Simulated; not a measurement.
**GeH₄O₂···HCl: density, localisation and related maps**

The calculation's input:

```
crystal:
  periodic: [false, false, false]
  atoms:
    - { symbol: Ge, position_ang: [-0.161494, -0.135351, 0.063081] }
    - { symbol: H, position_ang: [-0.095568, -0.0288, 1.610334] }
    - { symbol: H, position_ang: [1.169227, 0.066993, -0.687221] }
    - { symbol: O, position_ang: [-1.438586, 1.064798, -0.330732] }
    - { symbol: H, position_ang: [-1.524146, 1.175409, -1.296956] }
    - { symbol: O, position_ang: [-0.67096, -1.782738, -0.444944] }
    - { symbol: H, position_ang: [-1.512273, -2.034807, -0.019782] }
    - { symbol: Cl, position_ang: [1.608322, 2.444816, 1.459537] }
    - { symbol: H, position_ang: [0.671778, 1.63068, 1.959883] }
basis:
  gaussian: { orbitals: def2-SVP }
hamiltonian:
  xc: pbe
relax:
  f_tol: 0.03
  max_steps: 50
output:
  orbitals: {}
```

Launched as:

```sh
dft run input.yaml --threads 2 --pin off --max-ram 3072MiB --backend cpu --events-out ev --progress --plain --runs-dir out
```

The fields are those of the relaxed geometry.

Computed with RKS PBE/def2-SVP.

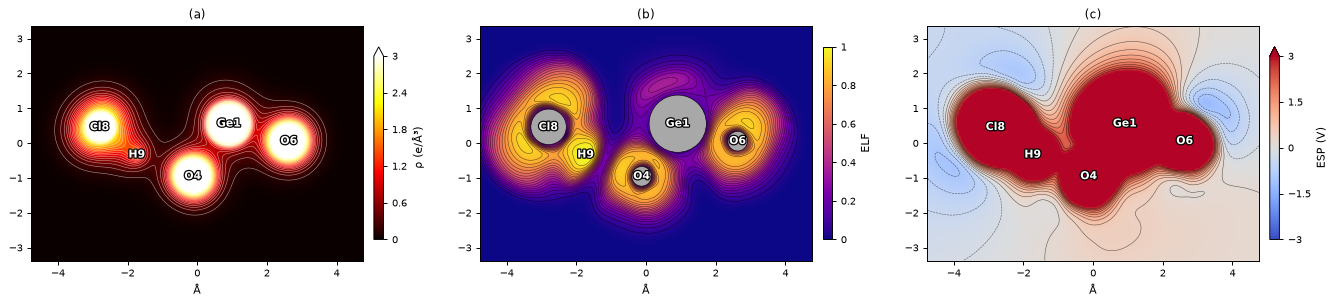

Figure 1. (a) total electron density; (b) ELF; (c) molecular electrostatic potential on the plane of atoms O4, Ge1 and O6. Grey discs cover the atomic cores in the ELF map.

> Read the bonding off the picture.

Atoms in the plane: Ge, O, Cl and H.
O4···H9 (1.72 Å): the density falls to about 0.31 e/Å³ on the way; the ELF dips to about 0.20 between them.
Ge–O (1.79 Å): ρ at the midpoint is about 0.93 e/Å³; the ELF peaks at about 0.85 in the valence shell of O, 0.6 Å from its nucleus, and is about 0.35 at the midpoint.
Ge–O (1.83 Å): the density is about 0.85 e/Å³ at the midpoint; the ELF peaks at about 0.85 in the valence shell of O, 0.6 Å from its nucleus, and is about 0.35 at the midpoint.
Cl–H (1.33 Å): ρ at the midpoint is about 1.8 e/Å³; the ELF climbs to about 1 towards the hydrogen, as it does in any bond to H: a covalent bond by its length.
The ELF also peaks beside O6 and Cl8, away from the bonds: lone-pair regions.
Outside the dense part of the complex the potential is most negative (−1.3 V) near O6.

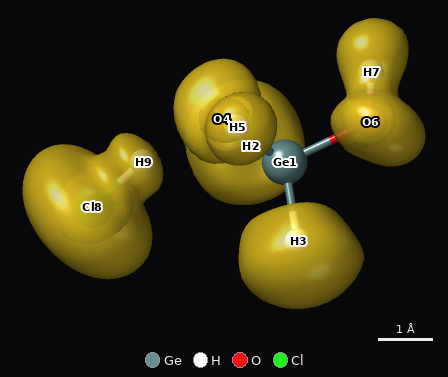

Figure 2. Isosurface of the electron localisation function at 0.75 (yellow), seen at an oblique angle. Core shells and regions of very low density are left out.

> Identify the bonds, lone pairs and shells in this picture.

At this value the surface marks out two regions around hydrogen nuclei, one joined region spread over several atoms (Cl, H), in which their bonds and any lone pairs are merged and two joined regions spread over several atoms (H, O), in which their bonds and any lone pairs are merged.

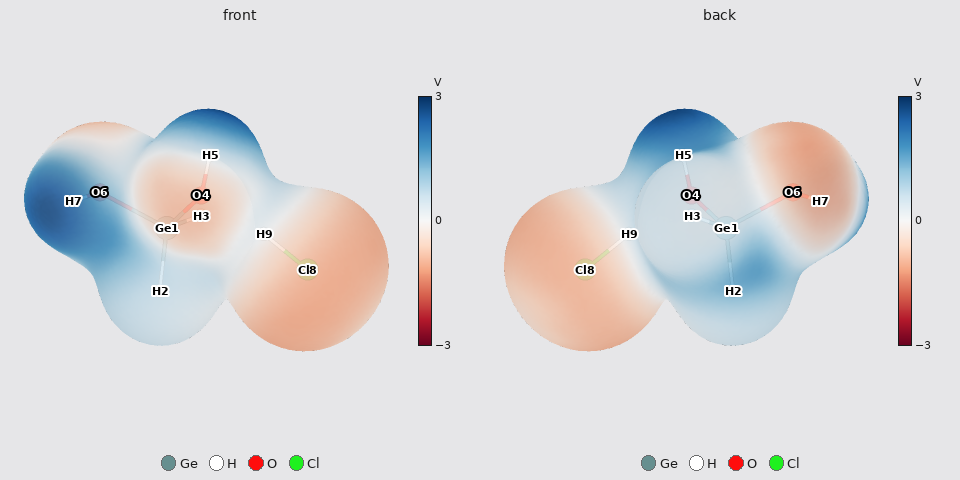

Figure 3. The molecular electrostatic potential painted on the density surface at 0.002 e/bohr³, seen from the front and from behind; red is negative and blue positive.

> Where is the surface potential most negative and most positive?

The most negative region (about −1.2 V) lies over O6, the most positive (about +2.7 V) over H5 and H7. O6 is a likely acceptor of a hydrogen bond.

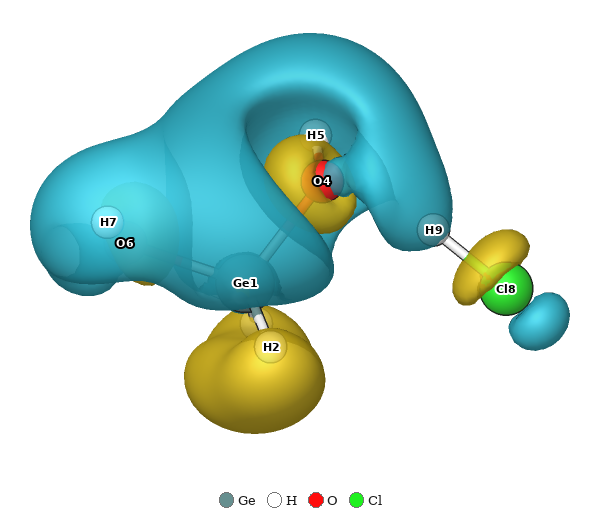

Figure 4. The LUMO at ±0.08 Å⁻³ᐟ² (yellow and cyan are the two phases), seen across its widest extent.

> What is the character of this orbital?

It lies mainly on Ge1 (about 35 %), O4 (about 15 %), H5 (about 15 %), O6 (about 10 %) and H7 (about 5 %). Its energy is −0.72 eV.

The PBE/def2-SVP relaxation behind this (9 atoms in its input) took 27 s on 2 threads of Arm Neoverse V1, with a peak memory of 0.15 GiB. The host was shared, so the time is rough. The program was a development build.
